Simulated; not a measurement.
# CH6AlBSe: rigid scan of one bond length in Python

How does the energy of CH6AlBSe change as one bond is stretched? A script is to give a rigid scan of one bond length; the system is CH6AlBSe. SMILES: C[Se][BH][AlH2].

Program: an electronic-structure code through its Python package. Level of theory: MP2/def2-SVP. These are calculated values, not measurements.

### Step 1. The system

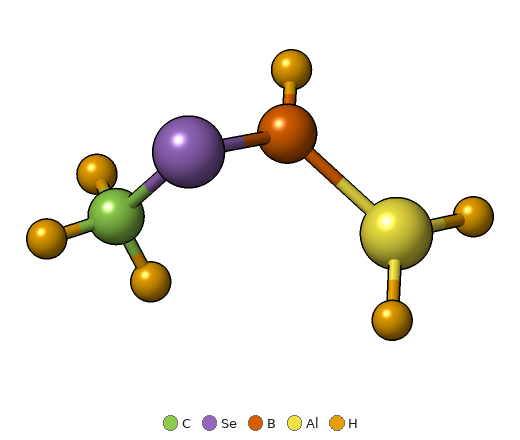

The structure that the script starts from, seen from a chosen angle (carbon green, selenium purple, boron orange, aluminium yellow, hydrogen amber).

The script holds or builds the structure itself.

### Step 2. The code

File scan_ch6albse.py:

```python
# -*- coding: utf-8 -*-
"""Potential curve of CH6AlBSe along one bond."""

import dft
import numpy as np

GEOMETRY = """
C    -1.49500    0.07970   -1.11490
Se   -0.40570   -1.44760   -0.97100
B     0.25290   -0.84770    0.81320
Al    2.02970    0.36960    0.93780
H    -2.09710    0.06850   -2.10310
H    -2.26980    0.16610   -0.28910
H    -0.89760    1.04810   -1.10970
H    -0.23470   -1.16380    1.80650
H     2.50110    0.85770    2.40650
H     2.69930    0.81830   -0.37310
"""

system = dft.Crystal.molecule()
for line in GEOMETRY.strip().splitlines():
    symbol, *xyz = line.split()
    system = system.atom(symbol, [float(v) for v in xyz])

symbols = [site.symbol for site in system.cartesian_sites]
start = np.array([site.position_ang for site in system.cartesian_sites])
axis = (start[9] - start[3]) / np.linalg.norm(start[9] - start[3])
moving = [9]
lengths, energies = [1.31, 1.42, 1.54, 1.69, 1.92, 2.31, 2.77, 3.39], []
for length in lengths:
    xyz = start.copy()
    xyz[moving] += (length - np.linalg.norm(start[9] - start[3])) * axis
    point = dft.Crystal.molecule()
    for symbol, place in zip(symbols, xyz):
        point = point.atom(symbol, place.tolist())
    job = point.calculation()
    job = job.basis(gaussian="def2-SVP")
    job = job.correlation("mp2")
    report = job.run(threads=1).report
    energies.append(report["free_energy_ev"])
    print(f"r = {length:6.3f} A  E = {energies[-1]:.5f} eV  <S^2> = {abs(report['mean_field']['state']['spin_squared']):.3f}")

print("energy above the lowest point (eV):", [round(e - min(energies), 3) for e in energies])
```

### Step 3. Running it

Launch:

```
$ python scan_ch6albse.py
```

The program printed:

```text
r =  1.310 A  E = -73683.39694 eV  <S^2> = 0.000
r =  1.420 A  E = -73683.92918 eV  <S^2> = 0.000
r =  1.540 A  E = -73684.14684 eV  <S^2> = 0.000
r =  1.690 A  E = -73684.08715 eV  <S^2> = 0.000
r =  1.920 A  E = -73683.62266 eV  <S^2> = 0.000
r =  2.310 A  E = -73682.51211 eV  <S^2> = 0.000
r =  2.770 A  E = -73681.29294 eV  <S^2> = 0.000
r =  3.390 A  E = -73680.10283 eV  <S^2> = 0.000
energy above the lowest point (eV): [0.75, 0.218, 0.0, 0.06, 0.524, 1.635, 2.854, 4.044]
```

Wall time 30 s (1 thread of Arm Neoverse V1, shared host); peak memory 0.34 GiB.

### Step 4. Run by run

One row for each of the 8 runs:

```
run  distance (Å)  energy from run 3 (eV)  iterations in all  CPU time (s)
  1          1.31                  0.7499                 17           2.9
  2          1.42                  0.2177                 17           2.9
  3          1.54                  0.0000                 17           2.9
  4          1.69                  0.0597                 17           2.9
  5          1.92                  0.5242                 17           2.9
  6          2.31                  1.6347                 21           3.3
  7          2.77                  2.8539                 29           3.7
  8          3.39                  4.0440                 63           7.7
```

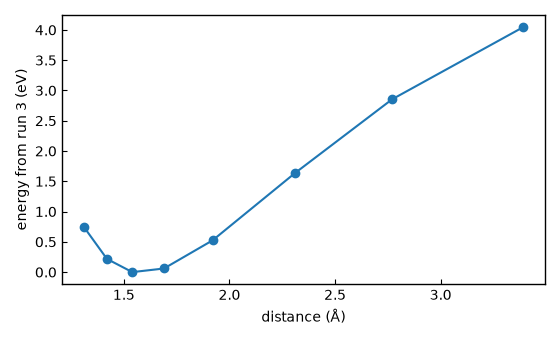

Energy against distance; lines join the points.

### Step 5. Summary of results

| quantity | value |
| --- | --- |
| runs compared | 8 |
| range of energy | 4.044 eV |
| lowest point, distance (Å) | 1.54 |

In words: The curve has its lowest point inside the range, at 1.54. The ends stand 0.75 and 4.04 eV above it. The distance scanned is the script's pair 3, 9. What to keep in mind:
- The rest of the molecule is held rigid at a force-field or estimated start geometry, and the basis set is modest; single-reference methods fail as a bond breaks.
- The orbitals are restricted, so S² is zero by construction.
- Toward dissociation an unrestricted state can lie under the restricted one, by tenths of an eV for polar bonds under a functional and by 1 to 2 eV or more for others.
- S² is that of the Hartree-Fock reference.
